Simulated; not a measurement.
## The stack of 1T-SnS2 under 2H-TaSTe, shifted by two thirds of the diagonal between two gates

Wanted: Fermi level and gate voltage of the stack of 1T-SnS2 under 2H-TaSTe, shifted by two thirds of the diagonal as it is charged.

Calculated with an electronic-structure code; plane-wave DFT, LDA, built-in PAW.

## Step 1: Starting point

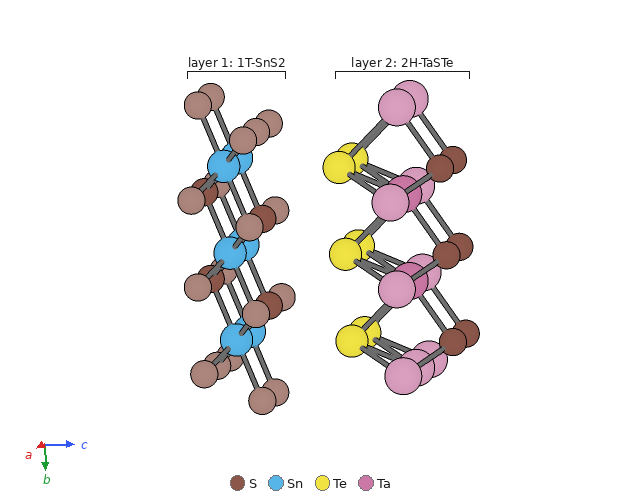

Start, viewed from the side, with the c axis across the page; sulfur brown, tin blue, tellurium yellow, tantalum pink. 1×2×1 cells are drawn. Some periodic images of atoms are drawn too.

The cell holds 6 atoms: 3 S, 1 Sn, 1 Te and 1 Ta. Cell: a = 3.679 Å, b = 3.679 Å, c = 48.014 Å, α = 90.0°, β = 90.0°, γ = 120.0°. Regions: layer 1: 1T-SnS2, 3 atoms (2 S and 1 Sn); layer 2: 2H-TaSTe, 3 atoms (1 Te, 1 Ta and 1 S). Vacuum lies along c.

## Step 2: Relaxing the slab

The starting cell is a guess, so the in-plane lattice and the atoms are relaxed first, with the slab cut off from its images along the normal.

The input, input.yaml:

```yaml
crystal:
  lattice:
    - [3.67863, 0.0, 0.0]
    - [-1.839315, 3.1857870311, 0.0]
    - [0.0, 0.0, 48.013580881]
  atoms:
    - { symbol: S, position: [0.6666666667, 0.3333333333, 0.4113419503] }
    - { symbol: Sn, position: [0.0, 0.0, 0.43024459] }
    - { symbol: S, position: [0.3333333333, 0.6666666667, 0.4491472297] }
    - { symbol: Te, position: [0.0, 0.0, 0.5147536674] }
    - { symbol: Ta, position: [0.6666666667, 0.3333333333, 0.5570614901], spin: 1.0 }
    - { symbol: S, position: [0.0, 0.0, 0.5886580497] }
  periodic: [true, true, false]
magnetization:
  spin_polarized: true
kpoints:
  mp_grid: { grid: [12, 12, 1] }
hamiltonian:
  xc: lda
scf:
  occupations: { method: fermi_dirac, width: 0.05 }
  convergence: { dr2_threshold: 1.0e-09 }
relax:
  f_tol: 0.004
  max_steps: 90
  cell: {}
output:
  write_potential: true
  write_density: true
  volumetric_format: npy
```

On the command line:

```console
> dft run input.yaml --threads 4 --pin off --max-ram 12288MiB --backend cpu --events-out ev --progress --plain --runs-dir out
```

Numbers of over 12 decimals in the logs are rounded to 6 here.

Log:

```text
Warning: relax.cell: scf.convergence.dr2_threshold = 1e-9 eV is looser than the 1.75053337366e-10 eV advised for a relaxation that steers and ends on the stress (1e-10 eV for each atom of the cell: 6, times the square of relax.cell.stress_2d_tol = 0.05 N/m over 18.5 Å (the atoms' height at the walk's start and 5 Å past either face), 2.701e-2 GPa, over a crystal's default 0.05). What an SCF threshold leaves in a stress goes as its square root, and in the free energy as the threshold itself, and one threshold admits the most on a small cell: [figures from the program's tests cut] Set scf.convergence.dr2_threshold to 1.75053337366e-10 eV or tighter. [rest of the remark cut]
Engine: dft, aarch64-unknown-linux-gnu
Pseudopotentials: kind: paw
Pseudopotential: S, paw, valence charge 6, recommended cutoff 420 eV (normal), S.paw
Pseudopotential: Sn, paw, valence charge 14, recommended cutoff 420 eV (normal), Sn.paw
Pseudopotential: Te, paw, valence charge 16, recommended cutoff 420 eV (normal), Te.paw
Pseudopotential: Ta, paw, valence charge 13, recommended cutoff 420 eV (normal), Ta.paw
Functional definition: SPW92
  exchange = slater_x
  correlation = pw_c
Crystal: 6 atoms, lattice volume = 562.687 Å³
Basis set: ecut = 420 eV, 10985 PW (Γ)
Bands: 38, of which v1, the nominal top of the filled ones, is band 31 counted from 1 (30 counted from 0)
Symmetry: 6 space group operations
Space group: P3m1 (ITA 156), of the structure as read, at distance tolerance 8.3e-5 Å
Magnetic group: BNS 156.49 (UNI 1279), of the structure as read, at distance tolerance 8.3e-5 Å
k-points: 19 of 144 (time reversal used)
Non-local potential: S, projectors of the file, l = 0: 2, l = 1: 2, l = 2: 2
Non-local potential: Sn, projectors of the file, l = 0: 2, l = 1: 2, l = 2: 2, l = 3: 2
Non-local potential: Te, projectors of the file, l = 0: 2, l = 1: 2, l = 2: 2, l = 3: 2
Non-local potential: Ta, projectors of the file, l = 0: 3, l = 1: 2, l = 2: 2, l = 3: 1
PAW form: soft (Blöchl's): semilocal exchange-correlation on the pseudo side does not see the compensation charge
PAW frozen core: S, regenerated for the run's functional, and the local potential with it (the file was generated under x = pbe(κ = 0.804, μ = 0.219515), c = pbe(β = 0.066725))
PAW frozen core: Sn, regenerated for the run's functional, and the local potential with it (the file was generated under x = pbe(κ = 0.804, μ = 0.219515), c = pbe(β = 0.066725))
PAW frozen core: Te, regenerated for the run's functional, and the local potential with it (the file was generated under x = pbe(κ = 0.804, μ = 0.219515), c = pbe(β = 0.066725))
PAW frozen core: Ta, regenerated for the run's functional, and the local potential with it (the file was generated under x = pbe(κ = 0.804, μ = 0.219515), c = pbe(β = 0.066725))
PAW one-centre angular grid: S, 110 points (default); XC on 64 Gauss nodes
PAW one-centre angular grid: Sn, 590 points (default); XC on 64 Gauss nodes
PAW one-centre angular grid: Te, 590 points (default); XC on 64 Gauss nodes
PAW one-centre angular grid: Ta, 590 points (default); XC on 64 Gauss nodes
Initial density: superposition of atomic densities (neutral atoms: chi_scale 0, normalization atom)
Starting moments: Σ|m| = 1 μB on 1 of 6 sites
Initial wavefunctions: pseudopotential atomic-orbital guess
Functional: x = slater, c = lda
SCF iter   1: F=—  HF=-24998.372171 eV  |F-HF|=—  |Δ(HF+E_count)|=         —  Δρ=1.17e-2 (↑1.17e-2 ↓1.09e-2)  dr2=4.01e0  dr2_m=2.43e-2  M=0.687 μB ∫|m|=0.796 μB  β_m=0.30  ethr=3.10e-3  ⟨swp⟩=19.4  Hψ=11662  notcnv=0
Mixer restart at iter 1: flushing history
preconditioner: auto → LDOS  [metal: Δε(μ)=0.073 eV  Ē_g=8.964 eV  σ=0.050 eV  W_gap=0.35  n_scr=28 (ndim 8)  ℏωp=9.0 eV  f_vac=0.742  D(μ)=1.70/eV (n_scr^D=10)]
spin=Collinear: LDOS preconditioning applied to the charge; magnetization (m = ρ↑ − ρ↓) channel mixes plain (no charge-response kernel on spin).
SCF iter   2: F=—  HF=-24997.349506 eV  |F-HF|=—  |Δ(HF+E_count)|=    1.02e0  Δρ=6.86e-3 (↑6.86e-3 ↓6.14e-3)  dr2=9.75e-1  dr2_m=1.36e-2  M=0.661 μB ∫|m|=0.758 μB  β_m=0.42  ethr=3.10e-3  ⟨swp⟩=3.3  Hψ=2896  notcnv=0  defer=49
SCF iter   3: F=—  HF=-24997.110539 eV  |F-HF|=—  |Δ(HF+E_count)|=   2.39e-1  Δρ=2.81e-3 (↑2.81e-3 ↓2.43e-3)  dr2=1.30e-1  dr2_m=4.15e-3  M=0.607 μB ∫|m|=0.687 μB  β_m=0.54  ethr=1.60e-3  ⟨swp⟩=3.4  Hψ=2990  notcnv=0  defer=49
SCF iter   4: F=—  HF=-24997.162928 eV  |F-HF|=—  |Δ(HF+E_count)|=         —  Δρ=2.15e-3 (↑2.15e-3 ↓1.84e-3)  dr2=2.89e-1  dr2_m=1.22e-2  M=0.373 μB ∫|m|=0.400 μB  β_m=0.54  ethr=2.14e-4  ⟨swp⟩=4.8  Hψ=3815  notcnv=0  defer=56
SCF iter   5: F=—  HF=-24997.186379 eV  |F-HF|=—  |Δ(HF+E_count)|=   2.35e-2  Δρ=1.75e-3 (↑1.62e-3 ↓1.75e-3)  dr2=4.31e-1  dr2_m=3.94e-3  M=0.303 μB ∫|m|=0.321 μB  β_m=0.39  ethr=2.14e-4  ⟨swp⟩=5.9  Hψ=3764  notcnv=0  defer=57
SCF iter   6: F=—  HF=-24997.125725 eV  |F-HF|=—  |Δ(HF+E_count)|=   6.07e-2  Δρ=9.95e-4 (↑9.44e-4 ↓9.95e-4)  dr2=3.87e-2  dr2_m=3.70e-3  M=0.288 μB ∫|m|=0.306 μB  β_m=0.55  ethr=2.14e-4  ⟨swp⟩=4.1  Hψ=2965  notcnv=0  defer=47
SCF iter   7: F=—  HF=-24997.123393 eV  |F-HF|=—  |Δ(HF+E_count)|=   2.33e-3  Δρ=5.80e-4 (↑5.41e-4 ↓5.80e-4)  dr2=2.18e-3  dr2_m=1.13e-3  M=0.190 μB ∫|m|=0.198 μB  β_m=0.50  ethr=6.35e-5  ⟨swp⟩=2.9  Hψ=2912  notcnv=0  defer=47
SCF iter   8: F=—  HF=-24997.123279 eV  |F-HF|=—  |Δ(HF+E_count)|=   1.14e-4  Δρ=3.45e-4 (↑2.97e-4 ↓3.45e-4)  dr2=1.09e-3  dr2_m=3.15e-4  M=0.128 μB ∫|m|=0.132 μB  β_m=0.75  ethr=3.58e-6  ⟨swp⟩=3.2  Hψ=2904  notcnv=0  defer=47
SCF iter   9: F=—  HF=-24997.123411 eV  |F-HF|=—  |Δ(HF+E_count)|=   1.32e-4  Δρ=1.39e-4 (↑1.17e-4 ↓1.39e-4)  dr2=2.22e-4  dr2_m=6.17e-5  M=0.057 μB ∫|m|=0.059 μB  β_m=0.68  ethr=1.78e-6  ⟨swp⟩=2.9  Hψ=3038  notcnv=0  defer=47
SCF iter  10: F=—  HF=-24997.123438 eV  |F-HF|=—  |Δ(HF+E_count)|=   2.71e-5  Δρ=7.06e-5 (↑5.82e-5 ↓7.06e-5)  dr2=6.23e-5  dr2_m=1.55e-5  M=0.030 μB ∫|m|=0.031 μB  β_m=0.64  ethr=3.64e-7  ⟨swp⟩=3.2  Hψ=3030  notcnv=0  defer=46
SCF iter  11: F=—  HF=-24997.123467 eV  |F-HF|=—  |Δ(HF+E_count)|=   2.89e-5  Δρ=2.97e-5 (↑2.63e-5 ↓2.97e-5)  dr2=1.50e-5  dr2_m=1.76e-6  M=0.008 μB ∫|m|=0.008 μB  β_m=0.68  ethr=1.02e-7  ⟨swp⟩=2.9  Hψ=2891  notcnv=0  defer=46
SCF iter  12: F=—  HF=-24997.123470 eV  |F-HF|=—  |Δ(HF+E_count)|=   2.58e-6  Δρ=7.19e-6 (↑6.63e-6 ↓7.19e-6)  dr2=1.49e-6  dr2_m=8.92e-8  M=0.001 μB ∫|m|=0.001 μB  β_m=0.67  ethr=2.46e-8  ⟨swp⟩=3.0  Hψ=2865  notcnv=0  defer=46
[...]
relax step   8: F+E_penalty+E_count = -25001.00650679 eV  Δ(F+E_penalty+E_count) = -1.224e-4 eV  max|allowed force component| = 7.188e-4 eV/Å  Δτ_max = 0.0040 Å  P = +0.006 N/m  Ω = 518.218 Å³  energy of the carried Pulay correction = +4.820e-3 eV  fix = [c, alpha, beta]  reactions: c +0.000 N/m  (10 SCF iters, accepted)
Initial wavefunctions: pseudopotential atomic-orbital guess (no wavefunctions were taken with the density)
iter 1 solved again at ethr=4.15e-7 eV; its pass at ethr=3.10e-3 eV (dr2=2.53e-4 eV) is discarded
SCF iter   1: F=—  HF=-25001.003950 eV  |F-HF|=—  |Δ(HF+E_count)|=         —  Δρ=2.05e-5 (↑2.05e-5 ↓2.05e-5)  dr2=1.09e-6  dr2_m=1.79e-11  M=-0.000 μB ∫|m|=0.000 μB  β_m=0.65  ethr=4.15e-7  ⟨swp⟩=6.2  Hψ=17332  notcnv=0
preconditioner: auto → LDOS  [metal: Δε(μ)=0.046 eV  Ē_g=8.699 eV  σ=0.050 eV  W_gap=0.22  n_scr=26 (ndim 8)  ℏωp=9.4 eV  f_vac=0.727  D(μ)=4.01/eV (n_scr^D=18)]
spin=Collinear: LDOS preconditioning applied to the charge; magnetization (m = ρ↑ − ρ↓) channel mixes plain (no charge-response kernel on spin).
SCF iter   2: F=—  HF=-25001.004105 eV  |F-HF|=—  |Δ(HF+E_count)|=   1.55e-4  Δρ=7.02e-6 (↑7.02e-6 ↓7.02e-6)  dr2=2.09e-7  dr2_m=9.81e-12  M=-0.000 μB ∫|m|=0.000 μB  β_m=0.56  ethr=1.79e-9  ⟨swp⟩=3.9  Hψ=3942  notcnv=0
SCF iter   3: F=—  HF=-25001.004105 eV  |F-HF|=—  |Δ(HF+E_count)|=   1.02e-7  Δρ=1.96e-6 (↑1.96e-6 ↓1.96e-6)  dr2=2.59e-8  dr2_m=4.53e-12  M=-0.000 μB ∫|m|=0.000 μB  β_m=0.60  ethr=3.42e-10  ⟨swp⟩=3.1  Hψ=2572  notcnv=0
SCF iter   4: F=—  HF=-25001.004105 eV  |F-HF|=—  |Δ(HF+E_count)|=   1.16e-8  Δρ=4.13e-7 (↑4.12e-7 ↓4.13e-7)  dr2=1.59e-8  dr2_m=2.75e-12  M=-0.000 μB ∫|m|=0.000 μB  β_m=0.50  ethr=4.25e-11  ⟨swp⟩=3.4  Hψ=3035  notcnv=0
SCF iter   5: F=—  HF=-25001.004105 eV  |F-HF|=—  |Δ(HF+E_count)|=   1.56e-9  Δρ=1.33e-7 (↑1.33e-7 ↓1.32e-7)  dr2=8.85e-10  dr2_m=2.71e-12  M=-0.000 μB ∫|m|=0.000 μB  β_m=0.57  ethr=2.61e-11  ⟨swp⟩=2.2  Hψ=1725  notcnv=0
SCF iter   6: F=-25001.004105 eV  HF=-25001.004105 eV  |F-HF|=8.73e-11  |Δ(HF+E_count)|=  3.38e-10  Δρ=5.13e-8 (↑5.13e-8 ↓4.72e-8)  dr2=2.59e-10  dr2_m=6.17e-13  M=-0.000 μB ∫|m|=0.000 μB  ethr=1.45e-12  ⟨swp⟩=13.6  Hψ=12264  notcnv=0
the starting moments were not kept: the SCF closed with an absolute magnetisation of 7.6e-6 μB, where they sum to 1 μB in size (1 site). That is at most 0.1 of that sum. Measured as dr2_m measures the in/out step, that magnetisation stands 6.1e-12 eV from none, at or under the dr2_threshold of 1.0e-9 eV: it is no larger than a step whose dr2_m would equal this threshold.
SCF 9 converged in 6 iterations: F = -25001.004105 eV  dr2 = 2.59e-10
relax step   9: F+E_penalty+E_count = -25001.00410511 eV  Δ(F+E_penalty+E_count) = +2.402e-3 eV  max|allowed force component| = 1.931e-3 eV/Å  Δτ_max = 0.0000 Å  P = -0.041 N/m  Ω = 518.218 Å³  fix = [c, alpha, beta]  reactions: c -0.000 N/m  stress off target by 4.06e-2 N/m on what of the cell is left free  SCF on the basis re-selected at this cell (its energy is not comparable with the rows above)  (6 SCF iters)
basis re-selected at this cell: Δ(F+E_penalty+E_count) = +2.402e-3 eV, ΔP = -0.047 N/m vs the last step (what re-selecting the basis moved, of the pressure what is left beyond the Pulay correction that the steps carried, after the strain that the cell walked since its last selection, with what the two solves' SCF thresholds leave and, on support functions, any second-order correction that the steps lacked; it is no measure of the basis error at this ecutwfc). The dense FFT grid was sized anew with the basis: this SCF ran on 24×24×324 points, the steps before it on 25×25×324, so part of this shift can come from that change (see relax.cell in the input reference). [rest of the remark cut]
WARN: The output density's exchange-correlation potential varies sharply where the density is thin. Do not read a vacuum level from v_tot or v_xc, or from such a field of the output density. On a cell that repeats whose density bears no net charge and no dipole along the vacuum's axis use v_es (v_loc + v_h of the components); under efield.dipole_correction with no amplitude use v_es + v_field, which holds any externa [...]
SCF converged after 6 iterations
Magnetization: -0.0000 μB (30.5000 up, 30.5000 down)
Absolute magnetization: 0.0000 μB (∫|ρ↑−ρ↓|, with the PAW one-centre terms)
Spin contamination: 0.0000 ħ² per cell (⟨S²⟩ above its minimum at these occupations)
Per-site moments (μB) at R_I (Å): [(-1.2226333085862635e-8, 1.043318), (4.058456796330133e-10, 1.043318), (-1.8686226478295154e-9, 1.045350), (-2.7182065587210904e-7, 1.151526), (-2.937412674248156e-6, 1.011560), (-6.794090464344403e-7, 1.011560)]
Free energy (F): -25001.004105 eV
Harris-Foulkes:  -25001.004105 eV  (|F-HF|=8.73e-11)
Internal energy: -25000.972761 eV  (E = F + TS)
E sigma→0 (E₀):  -25000.988433 eV
Entropy (-TS):   -0.031344 eV (-5.224 meV/atom)
Fermi energy:    -5.535361 eV
--- Per-component energies (eV) ---
  E_band       = -1451.512699
  E_kinetic    = 1061.873761
  E_local      = -262763.980311  (includes V_loc(G=0)·N_el)
  E_nonlocal   = -221.530512
  E_hartree    = 131012.673963
  E_xc         = -1008.113486
  E_vxc        = -670.836377  (∫ρ·V_xc dr)
  E_paw        = -18366.736289  (= ΣΔE_a)
  E_vpaw       = -882.390013  (= ΣTr[D̂ρ^β])
  E_aug_tail   = -0.000037  (compensation charges beyond the density's cutoff)
  E_ewald      = 125283.018095
  E_core_change = 1.822055  (= ΣΔE_core)
  E_smearing   = -0.031344  (= −TS)
  E_closure    = -0.000000  (closes the sum)
  Σ components = -25001.004105   (vs F -25001.004105, Δ=0.00e0)
--- Forces (eV/Å), atoms counted from 1 ---
  atom   1  S      0.00000000     0.00000000    -0.00202097
  atom   2  Sn     0.00000000     0.00000000     0.00063058
  atom   3  S      0.00000000    -0.00000000     0.00055737
  atom   4  Te     0.00000000     0.00000000    -0.00053307
  atom   5  Ta     0.00000000     0.00000000     0.00025011
  atom   6  S      0.00000000     0.00000000     0.00057873
  max |Σ_I F_I| component: 5.37e-4 eV/Å
--- 2D stress c σ (N/m, compression-positive) ---
       -0.040627      -0.000000      -0.000000
       -0.000000      -0.040627       0.000000
       -0.000000       0.000000      -0.000000
  P = ½ c Tr σ = -0.0406 N/m
--- Band table (eV; the first three rows and the last of 38) ---
  k-point 0 ↑: bands = [... 27 lower, -6.8458, -6.0646, -6.0646, -4.4115, -3.9537, -2.9100, -2.4694, -2.4694, ... 3 higher]
  k-point 1 ↑: bands = [... 27 lower, -6.8029, -6.2634, -6.1586, -4.5202, -3.7224, -2.6400, -2.4636, -2.3343, ... 3 higher]
  k-point 2 ↑: bands = [... 27 lower, -6.8298, -6.5385, -6.3334, -4.9422, -3.6868, -3.0638, -2.5256, -2.3207, ... 3 higher]
  k-point 18 ↓: bands = [... 27 lower, -7.8811, -7.8176, -7.0598, -5.2456, -4.3231, -3.9795, -2.2620, -1.6383, ... 3 higher]
  the weakly bound empty levels are not read free of the cell's end (no_gap_told)
--- Relaxed structure (8 steps of the walk, 8 accepted, 1 SCFs on fresh bases) ---
  F+E_penalty+E_count = -25001.00410511 eV   max|allowed force component| = 1.931e-3 eV/Å   (the final SCF, on the basis selected at the relaxed cell)
  cell:  # Å, volume = 518.2178 Å³
    - [3.530277, -1.0980314271339377e-17, 0]
    - [-1.765139, 3.057310, 0]
    - [0, 0, 48.013580881]
  atoms:
    - { symbol: S, position: [0.666667, 0.333333, 0.393614] }
    - { symbol: Sn, position: [-1.8503717079240068e-17, -1.2335811384544461e-17, 0.424806] }
    - { symbol: S, position: [0.333333, 0.666667, 0.456170] }
    - { symbol: Te, position: [-1.8503717079240062e-17, -1.233581138454445e-17, 0.522920] }
    - { symbol: Ta, position: [0.666667, 0.333333, 0.562649] }
    - { symbol: S, position: [-1.8503717079240052e-17, -1.2335811384544444e-17, 0.591048] }
```

Elapsed: 3.9 min, on 4 threads of Arm Neoverse V2, shared host; peak memory 1.4 GiB.

Step by step:

```
step  energy less that of the first step (eV)  largest force component (eV/Å)  volume (Å³)
   1                                   0.0000                          5.8232       562.69
   2                                  -2.2297                          3.6729       566.88
   3                                  -3.3758                          1.7226       559.46
   4                                  -3.8014                          0.0880       538.05
   5                                  -3.8724                          0.2604       522.41
   6                                  -3.8815                          0.0979       520.56
   7                                  -3.8829                          0.0583       517.43
   8                                  -3.8830                          0.0007       518.22
  9*                                  -3.8806                          0.0019       518.22
```

Relaxation steps marked * repeat the geometry before them on a plane-wave basis chosen anew for their cell, so energy and pressure can jump there.

The run keeps the 6 symmetry operations that it works with, so distortions that break them were not tested.

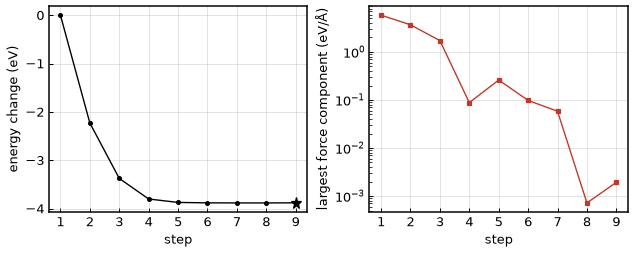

Energy and largest force along the relaxation. Stars mark steps on a basis chosen anew.

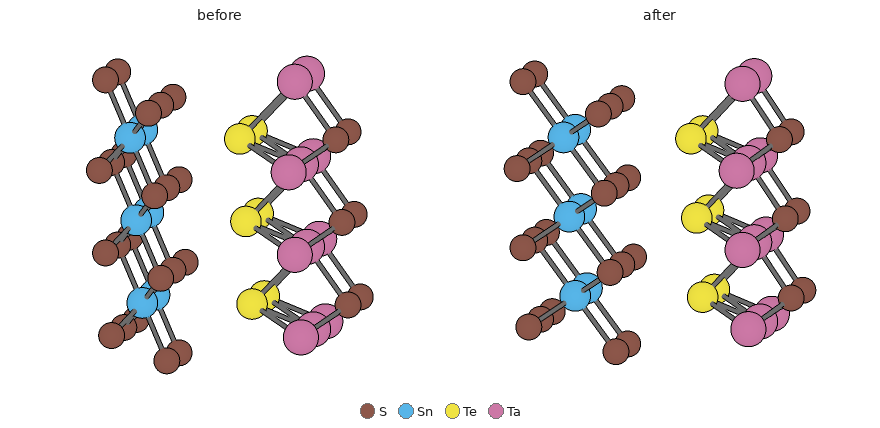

Before and after, at one scale.

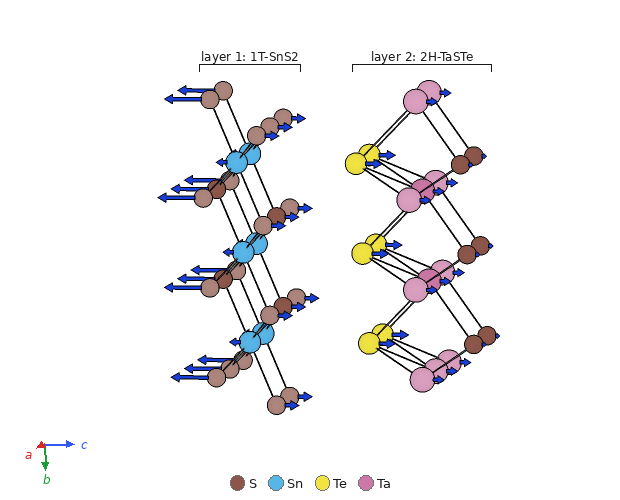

Displacements in the relaxation, exaggerated, measured against the changing cell; the longest in the cell stands for 0.85 Å. 1×2×1 cells are drawn. Some periodic images of atoms are drawn too.

```
cell as run  before  after  change
      a (Å)   3.679  3.530  -4.0 %
      b (Å)   3.679  3.530  -4.0 %
```

The atoms that moved most (Å, along periodic axes as changes of fractional coordinates times the final cell, across vacuum about the mean position):

```
atom     dx     dy      dz  length
  S1  0.000  0.000  -0.851   0.851
 Te4  0.000  0.000   0.392   0.392
  S3  0.000  0.000   0.337   0.337
 Ta5  0.000  0.000   0.268   0.268
 Sn2  0.000  0.000  -0.261   0.261
  S6  0.000  0.000   0.115   0.115
```

The relaxed structure:

```xyz
6
Lattice="3.5303 0.0000 0.0000 -1.7651 3.0573 0.0000 0.0000 0.0000 48.0136" Properties=species:S:1:pos:R:3
S     1.7651    1.0191   18.8988
Sn    0.0000    0.0000   20.3964
S     0.0000    2.0382   21.9024
Te    0.0000    0.0000   25.1073
Ta    1.7651    1.0191   27.0148
S     0.0000    0.0000   28.3783
```

This step gave:

| Property | Result |
| --- | --- |
| energy at zero smearing | -25000.9884 eV |

The lattice constant a goes from 3.679 to 3.530 Å.

[end of part 1 of 3]

[Logs are printed without paths, hosts, clocks, repeated set-up lines and the standing remarks that a program may print on its own settings, such as how far it seeks lower states.]

[Hosts, paths, dates, database ids (printed as entryN), source tags and the programs' standing remarks are cut or masked in the printed files.]

[Maps of the electrostatic potential energy from the program leave out the sawtooth potential of an applied field or a dipole correction, so their vacuum need not be flat; planar profiles and work functions include it.]
